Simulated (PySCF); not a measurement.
# Spin–spin coupling calculation of C₄H₉BrO

System: C₄H₉BrO.
Method: B3LYP/pcSseg-1 H:pcJ-1 indirect spin-spin coupling, non-relativistic, gas phase (PySCF 2.14.0).

The geometry comes from this level: GFN2-xTB.

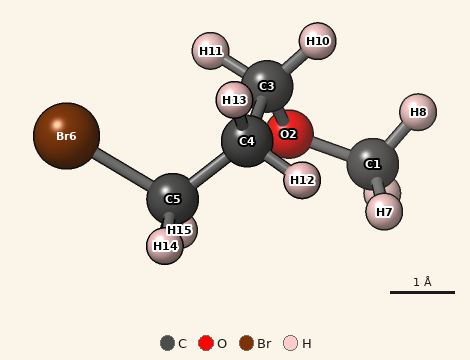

*The structure (ball-and-stick view, seen at a tilt; atoms are numbered from 1 in the order of the input).*

Bond lengths as drawn: Br–C 1.95 Å, C–C 1.52 to 1.53 Å, C–H 1.09 to 1.10 Å and C–O 1.40 to 1.41 Å.

**Input file**
```
{"job": {"xc": "B3LYP", "basis": {"default": "pcSseg-1", "H": "pcJ-1"}, "nuclei": ["H", "F", "P", "Si", "B"], "kind": "j"}, "charge": 0, "multiplicity": 1}
C      1.977328    -0.116059     0.810632
O      0.988422    -0.923017     0.223694
C      0.326904    -0.342813    -0.876077
C     -0.754986     0.665389    -0.469834
C     -1.838612     0.002333     0.359857
Br    -2.953989    -1.167655    -0.734699
H      1.556263     0.772061     1.296286
H      2.716582     0.206111     0.067343
H      2.466708    -0.732125     1.562338
H      1.050284     0.142495    -1.546749
H     -0.135220    -1.179097    -1.409229
H     -0.308187     1.464660     0.127489
H     -1.179910     1.113641    -1.369770
H     -2.514861     0.731130     0.804361
H     -1.401141    -0.629066     1.132445
```

The first line tells a small driver script what to run in PySCF; the rest is the geometry in Å.

Command:
```bash
OMP_NUM_THREADS=1 python <driver script> task.json out
```

**Log**
```
coarse grid: 55480 points
cycle   1  E = -2806.8834108393  dE = -7.337e-01  |g| = 9.208e-01  |ddm| = 2.943e+00
cycle   2  E = -2806.7941433422  dE =  8.927e-02  |g| = 9.942e-01  |ddm| = 1.438e+00
cycle   3  E = -2806.9461221368  dE = -1.520e-01  |g| = 3.028e-01  |ddm| = 1.169e+00
cycle   4  E = -2806.9610366918  dE = -1.491e-02  |g| = 4.926e-02  |ddm| = 2.098e-01
cycle   5  E = -2806.9613682399  dE = -3.315e-04  |g| = 1.663e-02  |ddm| = 4.149e-02
cycle   6  E = -2806.9614317345  dE = -6.349e-05  |g| = 2.658e-03  |ddm| = 1.562e-02
cycle   7  E = -2806.9614329589  dE = -1.224e-06  |g| = 1.348e-03  |ddm| = 3.529e-03
final grid: 117464 points
cycle   8  E = -2806.9614365685  dE =  5.655e-07  |g| = 2.119e-03  |ddm| = 3.824e-03
cycle   9  E = -2806.9614346820  dE =  1.887e-06  |g| = 3.429e-03  |ddm| = 4.659e-03
cycle  10  E = -2806.9614377457  dE = -3.064e-06  |g| = 1.399e-04  |ddm| = 2.940e-03
cycle  11  E = -2806.9614377487  dE = -3.021e-09  |g| = 9.020e-06  |ddm| = 1.089e-04
cycle  12  E = -2806.9614377487  dE = -2.456e-11  |g| = 6.484e-06  |ddm| = 1.561e-05
```

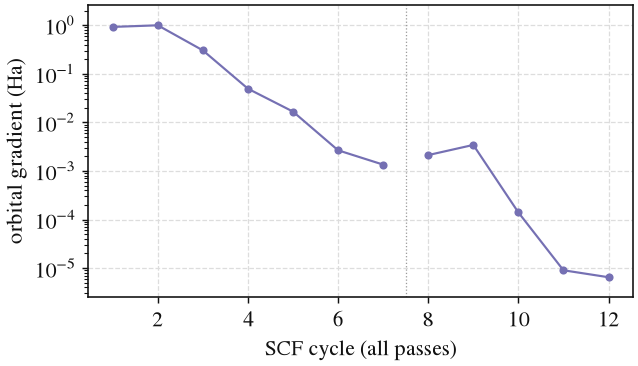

*Convergence of the self-consistent field: orbital gradient against the SCF cycle. The dotted line marks the change from a coarse to the final integration grid.*

The first 7 cycles use a coarse grid, the final grid takes over at cycle 8, and the field converges after 12 cycles in all.

```
converged SCF energy = -2806.9614377487

Indirect spin-spin couplings (Hz)
  i      j    bonds     total        FC       PSO       DSO        SD
  6 H    7 H    2     -8.361    -8.211     2.169    -2.319         -
  6 H    8 H    2    -11.878   -11.683     2.281    -2.477         -
  6 H    9 H    4      0.391     0.455     0.329    -0.393         -
  6 H   10 H    4     -0.876    -0.663     1.699    -1.912         -
  6 H   13 H    6      0.156    -0.005    -0.009     0.170         -
  6 H   14 H    6      0.359     0.024    -0.756     1.091         -
  7 H    8 H    2    -12.485   -12.250     2.330    -2.565         -
  7 H    9 H    4      0.362     0.006    -1.569     1.925         -
  7 H   10 H    4     -0.185    -0.054     1.217    -1.348         -
  8 H    9 H    4     -0.541    -0.272     1.494    -1.763         -
  8 H   11 H    5     -0.233    -0.134     0.758    -0.857         -
  8 H   12 H    5     -0.185    -0.016     1.318    -1.487         -
  8 H   14 H    6      0.152    -0.005    -0.021     0.177         -
  9 H   10 H    2    -12.956   -13.159     1.756    -1.553         -
  9 H   11 H    3      3.432     3.358     0.222    -0.148         -
  9 H   12 H    3      2.839     2.574    -0.074     0.340         -
  9 H   13 H    4      1.462     1.574     1.446    -1.559         -
  9 H   14 H    4     -0.461    -0.389     1.391    -1.463         -
 10 H   11 H    3     12.838    13.020     2.234    -2.415         -
 10 H   12 H    3      2.018     1.648     0.193     0.177         -
 10 H   13 H    4     -0.707    -0.463     1.347    -1.591         -
 11 H   12 H    2    -15.351   -15.688     1.998    -1.662         -
 11 H   13 H    3      4.658     4.254    -0.064     0.468         -
 11 H   14 H    3      1.701     1.407     0.412    -0.118         -
 12 H   13 H    3      2.904     2.560     0.477    -0.133         -
 12 H   14 H    3     13.909    14.013     2.220    -2.324         -
 13 H   14 H    2     -9.927   -10.710     2.153    -1.370         -
```

**Key numbers**

| quantity | value |
| --- | --- |
| outcome | converged |
| total energy | −2806.961438 hartree |
| HOMO | −7.24 eV |
| LUMO | 0.04 eV |
| dipole moment | 2.96 D |
| hardware | 1 CPU thread, shared host |
| wall time | 28 s |
| peak memory | 0.98 GiB |

**Notes**

Spin–orbit coupling is left out, which matters for the heavy atoms.

Hardware: one thread of Arm Neoverse V2. The machine was shared with other jobs.
